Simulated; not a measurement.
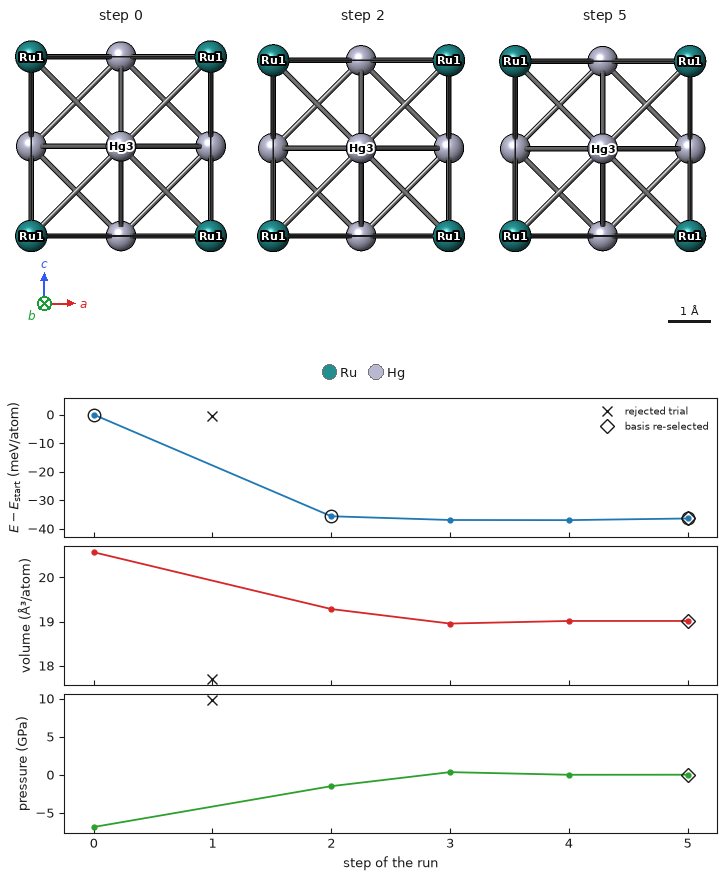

Frames of a relaxation of solid Hg₃Ru (a generated structure, set up in Pm-3m), marked on the history of the run. A ball-and-stick model of the cell of the calculation, seen along the b axis.

The start is a swapped structure.

The calculation used DFT, PAW plane waves, PBE, spin-orbit. (plane-wave cutoff 420 eV; k-point mesh 7 × 7 × 7; occupations fermi dirac; smearing width 0.1316 eV; spin-orbit; potentials kind: paw_fr; cell and atoms relaxed; force threshold 0.03 eV/Å; at most 40 steps)

> What happens along the run?

No atom moves by more than 0.005 Å relative to the cell. Cell: a = b = c 4.349 → 4.237 Å (−2.6 %). Volume −7.6 %. Some distances before and after: Hg–Ru 3.075 → 2.996 Å, Hg–Hg 3.075 → 2.996 Å. The space group stays Pm-3m (No. 221). After 3 accepted moves (5 points after the start) the energy has fallen by 36.4 meV per atom. All forces vanish by symmetry, so only the cell relaxes. The pressure goes from −6.85 to 0.02 GPa. The line search rejected the trial step at point 1 of the run. The SCF was repeated once at an unchanged geometry on a basis and grid sized afresh for the cell, which shifted the energy by 0.6 meV per atom at most. The program noted that the starting moments weren't kept. From step 0 to 2: volume −6.2 %, energy −35.6 meV per atom. From step 2 to 5: volume −1.4 %, energy −0.8 meV per atom.

Time and hardware: the run behind this (4 atoms in its input) took 8.7 min (wall time) on 2 threads (processor not recorded). The command was `dft run input.yaml --threads 2 --pin off --max-ram 2560MiB --backend cpu --events-out ev --progress --plain --runs-dir out`. The program was a development build.
